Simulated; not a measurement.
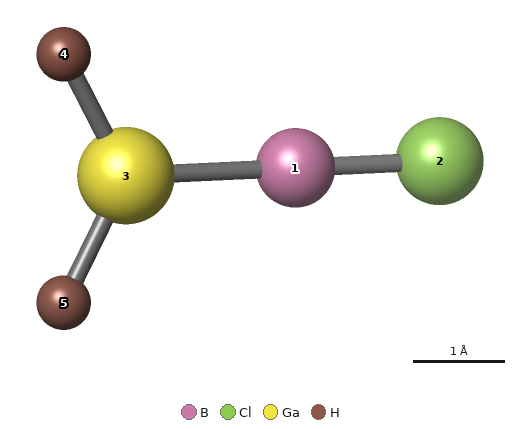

Fig. 1: The structure as given in the input (ball-and-stick view, seen at a tilt; atoms are numbered from 1 in the order of the input). Sticks mark near contacts.

## Run report: GaBH$_{2}$Cl, single-point calculation

The run: single-point calculation of GaBH$_{2}$Cl, multiplicity 2. Method and program: PBE0/def2-SVP, UKS, dispersion D4.

The geometry was optimised with PBE0/def2-SVP.

## The input
```yaml
crystal:
  periodic: [false, false, false]
  atoms:
    - {symbol: B, position_ang: [0.454238, -0.448365, -0.527846]}
    - {symbol: Cl, position_ang: [0.624298, -2.119114, -0.767470]}
    - {symbol: Ga, position_ang: [0.254884, 1.516256, -0.247950]}
    - {symbol: H, position_ang: [-0.851316, 2.262927, -1.060184]}
    - {symbol: H, position_ang: [1.214096, 2.211795, 0.770449]}
basis:
  gaussian: {orbitals: def2-SVP}
magnetization: {spin_polarized: true, initial_magnetization: 1}
hamiltonian: {xc: pbe0, dispersion: d4}
```

Run on 1 thread of Arm Neoverse V2, 112 GiB of memory available, shared host.

Launch command:
```bash
dft run run.yaml --threads 1 --pin off --max-ram 3480MiB --events-out events.jsonl --progress --plain --runs-dir runs
```

## The program's output
```
Functional definition: PBE0
  name "PBE0"
  parameter a = 0.25
  parameter kappa = 0.804
  parameter beta = 0.06672455060314922
  exchange = (1 - a)*pbe_x(kappa = kappa, mu = beta*pi^2/3) + a*exact_x
  correlation = pbe_c(beta = beta)
731 factors; integrals over basis functions are off by at most 1.2e-3 eV
mean field evaluation 1: about -65584.0054 eV, gradient 1.4e1 eV
mean field evaluation 2: about -65584.1046 eV, gradient 1.6e1 eV
mean field evaluation 4: about -65584.8039 eV, gradient 5.1e-1 eV
mean field evaluation 8: about -65584.8296 eV, gradient 9.1e-2 eV
mean field evaluation 16: about -65584.8297 eV, gradient 1.1e-4 eV
mean field -65584.82966500 eV, -2410.1980351945 hartree, gradient 2.2e-5 eV, S^2 0.754061; 2 other end points of the search recorded, 0 dependent functions left out
reference -65584.82969230 eV, -2410.1980361979 hartree; 28, 27 occupied and 46, 47 virtual orbitals, 731 factors
Total energy: -65584.91858855 eV, -2410.2013030749 hartree
```

## Key numbers

```json
{"quantity": "outcome", "value": "converged"}
{"quantity": "total energy", "value": "−2410.201303 hartree"}
{"quantity": "SCF energy", "value": "−2410.198036 hartree"}
{"quantity": "dispersion energy", "value": "−0.003267 hartree"}
{"quantity": "basis functions", "value": "74"}
{"quantity": "⟨S²⟩", "value": "0.754"}
{"quantity": "SCF solution under orbital rotations", "value": "stable"}
{"quantity": "wall time", "value": "4.2 s"}
{"quantity": "peak memory", "value": "0.18 GiB"}
```
